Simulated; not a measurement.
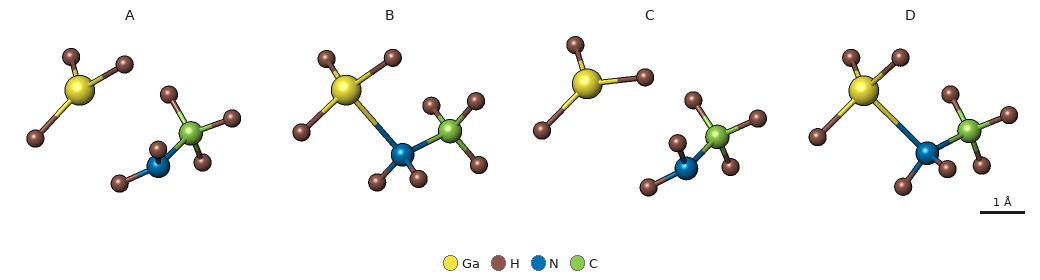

4 geometries from one relaxation of CH$_{8}$GaN, in shuffled order. The picture is a ball-and-stick view, seen at a tilt.

The run was meant to prepare an end point of a later path (reaction) calculation, from a guessed geometry; whether the relaxed structure still is that end point isn't judged here.

All numbers below come from RKS PBE-D4/def2-SVP. (no spin polarisation; force threshold 0.03 eV/Å; at most 50 steps)

Q: Order the frames from highest to lowest energy.

A: C, A, D, B. They are steps 0, 3, 7, 12, at +25.9 kcal/mol, +20.5 kcal/mol, +1.85 kcal/mol relative to the last. The energy falls by 25.9 kcal/mol in 12 geometry steps. The largest force component goes from 0.74 to 0.025 eV/Å. An H atom moves most after the best rigid fit: 0.84 Å. By element the largest moves are H 0.84 Å, N 0.64 Å, Ga 0.47 Å, C 0.24 Å. Near-neighbour distances that change, for instance: Ga–N 3.121 → 2.159 Å, Ga–H 1.575 → 1.593 Å, C–N 1.457 → 1.474 Å, H–N 1.047 → 1.029 Å. New bonds form, among them: Ga–N (3.12 → 2.16 Å). Among the angles between lasting bonds that change: N–C–H 116.0° → 108.9°, N–C–H 109.7° → 113.1°, H–N–C 114.2° → 110.9°. Cost: 11 s on 2 threads of AMD EPYC 9R45 96-Core Processor (Zen 5), on a shared host, peak memory 0.16 GiB.
